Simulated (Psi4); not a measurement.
# SiCl3 (SMILES Cl[Si](Cl)Cl): UPBE/cc-pVDZ

What is the vertical ionisation energy of SiCl3 at UPBE/cc-pVDZ? 

The results are computed with Psi4 1.11.

### Step 1. The system as given

SiCl3 has 4 atoms, charge 0, and is taken as a doublet. SMILES: `Cl[Si](Cl)Cl`. The shape is that of a PBE0-D4/def2-TZVP optimisation.

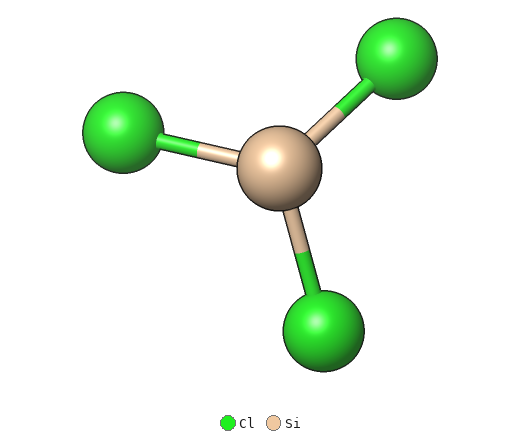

The structure, seen from a chosen angle (chlorine green, silicon light orange).

### Step 2. The energy at UPBE/cc-pVDZ

Contents of input.in:

```
memory 1600 MB

molecule m {
  0 2
  Cl    -2.88145439    -1.11796198     1.94660688
  Si     0.21939720     0.73585935     0.58694893
  Cl     3.20251886    -1.70793447     0.41385002
  Cl    -0.54046167     2.08984812    -2.94740584
  units au
  symmetry c1
}

set basis cc-pVDZ
set reference uks
set puream true
set scf_type pk
set dft_radial_points 99
set dft_spherical_points 590
set maxiter 100

e, wfn = energy("pbe", return_wfn=True)
print_variables()
```

The run is started by

```bash
psi4 -i input.in -o input.out -n 1
```

input.out:

```text
[...]
  Running in c1 symmetry.
[...]
  Nuclear repulsion =  322.527487457441566
[...]
  Multiplicity = 2
[...]
  Nalpha       = 33
  Nbeta        = 32
[...]
    Number of basis functions: 72
[...]
   @UKS iter   1: -1669.43323142361737    1.32614e-01   4.43141e-03 ADIIS/DIIS
[...]
   @UKS iter   8: -1669.49289555187579   -6.67296e-09   1.70317e-07 DIIS
[...]
   @S^2 Observed:                7.516681466E-01
[...]
    Orbital Energies [Eh]
    ---------------------
    Alpha Occupied:
       1A   -100.695934     2A   -100.695933     3A   -100.695925
       4A    -65.537269     5A     -9.198162     6A     -9.198100
       7A     -9.198095     8A     -7.020493     9A     -7.020491
      10A     -7.020484    11A     -7.013086    12A     -7.013083
      13A     -7.013078    14A     -7.012380    15A     -7.012379
      16A     -7.012374    17A     -5.161632    18A     -3.573621
      19A     -3.573620    20A     -3.573467    21A     -0.804646
      22A     -0.770541    23A     -0.770532    24A     -0.495237
      25A     -0.397792    26A     -0.397778    27A     -0.356933
      28A     -0.325955    29A     -0.325938    30A     -0.306448
      31A     -0.306434    32A     -0.292393    33A     -0.213427
[...]
  @UKS Final Energy: -1669.49289555187579
   => Energetics <=
    Nuclear Repulsion Energy =            322.5274874574415662
    One-Electron Energy =               -2950.0489412559122684
    Two-Electron Energy =                1063.0585987989613841
    DFT Exchange-Correlation Energy =    -105.0300405523665574
    Empirical Dispersion Energy =           0.0000000000000000
    VV10 Nonlocal Energy =                  0.0000000000000000
    Total Energy =                      -1669.4928955518757903
  UHF NO Occupations:
  HONO-2 :   31  A 1.9998619
  HONO-1 :   32  A 1.9994868
[...]
 Multipole Moments:
 ------------------------------------------------------------------------------------
     Multipole            Electronic (a.u.)      Nuclear  (a.u.)        Total (a.u.)
 ------------------------------------------------------------------------------------
 L = 1.  Multiply by 2.5417464519 to convert [e a0] to [Debye]
 Dipole X            :         -0.0495036            0.0921694            0.0426658
 Dipole Y            :         -0.1662177            0.3091565            0.1429388
 Dipole Z            :         -0.1325337            0.2465790            0.1140453
 Magnitude           :                                                    0.1877717
[...]
```

Wall time 37 s (1 thread of Intel Xeon Platinum 8259CL at 2.50GHz (Skylake/Cascade Lake), shared host); peak memory 0.75 GiB.

### Step 3. The singlet cation

Contents of job.in:

```
memory 1600 mb

molecule {
  1 1
  Cl    -2.88145439    -1.11796198     1.94660688
  Si     0.21939720     0.73585935     0.58694893
  Cl     3.20251886    -1.70793447     0.41385002
  Cl    -0.54046167     2.08984812    -2.94740584
  units au
  symmetry c1
}

set {
  basis                cc-pVDZ
  puream               true
  scf_type             pk
  dft_radial_points    99
  dft_spherical_points 590
}

energy('pbe')
print_variables()
```

The run is started by

```bash
psi4 -n 1 job.in job.out
```

job.out:

```text
[...]
  Running in c1 symmetry.
[...]
  Nuclear repulsion =  322.527487457441566
[...]
  Multiplicity = 1
[...]
  Nalpha       = 32
  Nbeta        = 32
[...]
    Number of basis functions: 72
[...]
   @RKS iter   1: -1669.12322632420000    4.42619e-01   3.55791e-03 ADIIS/DIIS
[...]
   @RKS iter   8: -1669.16554778813679   -7.61520e-09   5.98030e-07 DIIS
[...]
    Orbital Energies [Eh]
    ---------------------
    Doubly Occupied:
       1A   -100.931342     2A   -100.931331     3A   -100.931326
       4A    -65.813591     5A     -9.431455     6A     -9.431394
       7A     -9.431387     8A     -7.255462     9A     -7.255454
      10A     -7.255447    11A     -7.246258    12A     -7.246251
      13A     -7.246247    14A     -7.244381    15A     -7.244372
      16A     -7.244368    17A     -5.432475    18A     -3.847059
      19A     -3.843170    20A     -3.843169    21A     -1.028835
      22A     -0.992847    23A     -0.992836    24A     -0.719623
      25A     -0.618795    26A     -0.618778    27A     -0.574334
      28A     -0.541159    29A     -0.541142    30A     -0.520529
      31A     -0.520513    32A     -0.505342
[...]
  @RKS Final Energy: -1669.16554778813679
   => Energetics <=
    Nuclear Repulsion Energy =            322.5274874574415662
    One-Electron Energy =               -2934.7899144873490513
    Two-Electron Energy =                1047.7586427655346597
    DFT Exchange-Correlation Energy =    -104.6617635237640371
    Empirical Dispersion Energy =           0.0000000000000000
    VV10 Nonlocal Energy =                  0.0000000000000000
    Total Energy =                      -1669.1655477881367915
[...]
 Multipole Moments:
 ------------------------------------------------------------------------------------
     Multipole            Electronic (a.u.)      Nuclear  (a.u.)        Total (a.u.)
 ------------------------------------------------------------------------------------
 L = 1.  Multiply by 2.5417464519 to convert [e a0] to [Debye]
 Dipole X            :          0.0742602            0.0921694            0.1664296
 Dipole Y            :          0.2486818            0.3091565            0.5578384
 Dipole Z            :          0.1983122            0.2465790            0.4448912
 Magnitude           :                                                    0.7326736
[...]
```

It took 33 s on 1 thread of Intel Xeon Platinum 8259CL at 2.50GHz (Skylake/Cascade Lake), shared host; peak memory 0.75 GiB.

### Step 4. Results

At UPBE/cc-pVDZ:

| quantity | value |
| --- | --- |
| doublet SiCl3: total energy | -1669.49290 Eh |
| doublet SiCl3: dipole moment | 0.48 D |
| doublet SiCl3: HOMO energy (highest over α and β) | -5.81 eV |
| doublet SiCl3: LUMO energy (lowest over α and β) | -4.29 eV |
| doublet SiCl3: ⟨S²⟩ | 0.752 |
| singlet cation: total energy | -1669.16555 Eh |
| singlet cation: HOMO energy | -13.75 eV |
| singlet cation: LUMO energy | -11.85 eV |
| singlet cation: HOMO–LUMO gap | 1.90 eV |
| vertical ionisation energy (to the singlet cation) | 8.908 eV |

Removing an electron at fixed nuclei costs 8.91 eV (859 kJ/mol). Only the singlet of the ionised species was computed; a triplet could lie lower.
